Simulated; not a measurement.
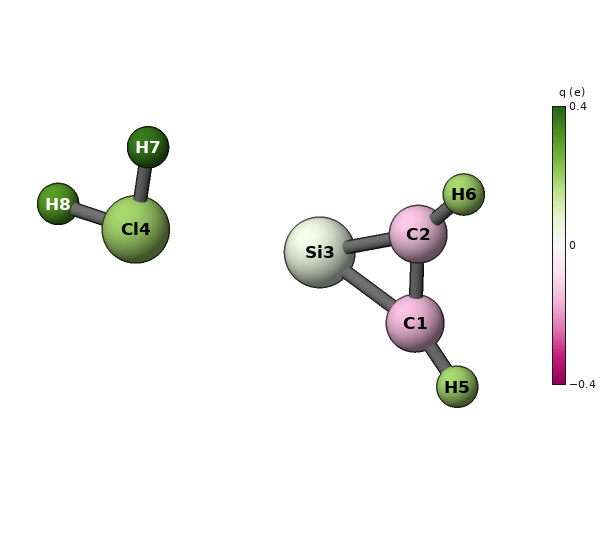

Atoms are coloured by their Mulliken charges. State: charge +1, singlet. The computed structure is the end point of a PBE0-D4/def2-TZVP optimisation. No frequency run is at hand to confirm it as a minimum. Method: RKS PBE0-D4/def2-TZVP.

### Which atom carries the highest charge (most positive or least negative)?

H7 (0.36 e).

### And the lowest?

C1 (−0.15 e).

Give the Mulliken charges atom by atom.

```
atom  value (e)
  C1      −0.15
  C2      −0.14
 Si3       0.05
 Cl4       0.19
  H5       0.19
  H6       0.19
  H7       0.36
  H8       0.31
```

Mulliken values depend strongly on the basis set and can even reverse the polarity of a bond.

The PBE0-D4/def2-TZVP run behind this (8 atoms in its input) took 18 s on 2 threads of Intel Xeon Platinum 8488C. The host was shared with other jobs. The program was a development build.
